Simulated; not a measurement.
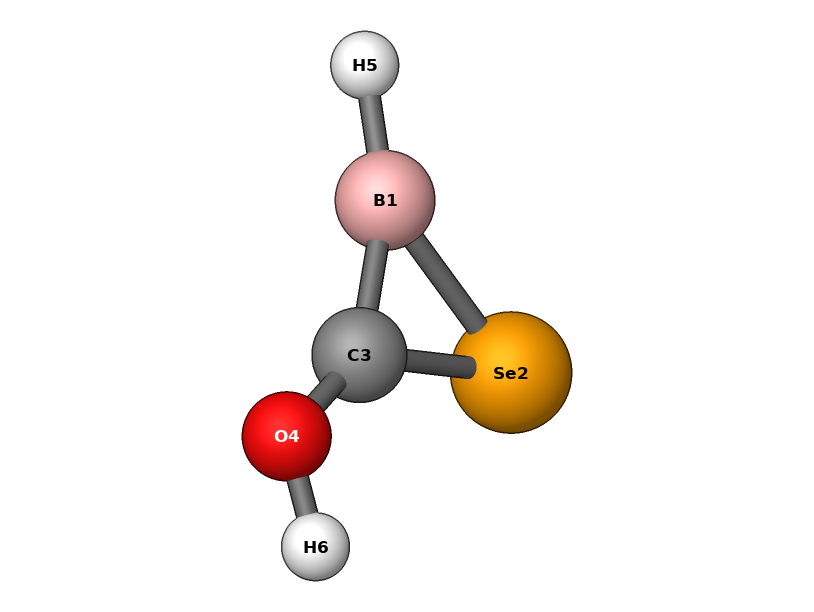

The questions are on Mulliken charges. State: charge +1, singlet. The geometry was computed by an optimisation with PBE-D4/def2-SVP. No frequency run is at hand to confirm it as a minimum. Level of theory: RKS PBE-D4/def2-SVP.

Give the Mulliken charges atom by atom.

```json
{"atom": "B1", "value (e)": "0.07"}
{"atom": "Se2", "value (e)": "0.37"}
{"atom": "C3", "value (e)": "0.13"}
{"atom": "O4", "value (e)": "0.02"}
{"atom": "H5", "value (e)": "0.15"}
{"atom": "H6", "value (e)": "0.26"}
```

Mulliken values depend strongly on the basis set and can even reverse the polarity of a bond.

Time and hardware: the run behind this (6 atoms in its input) needed 8 s of wall time on 2 threads of AMD EPYC 9R45. The host was shared, and the program was a development build.
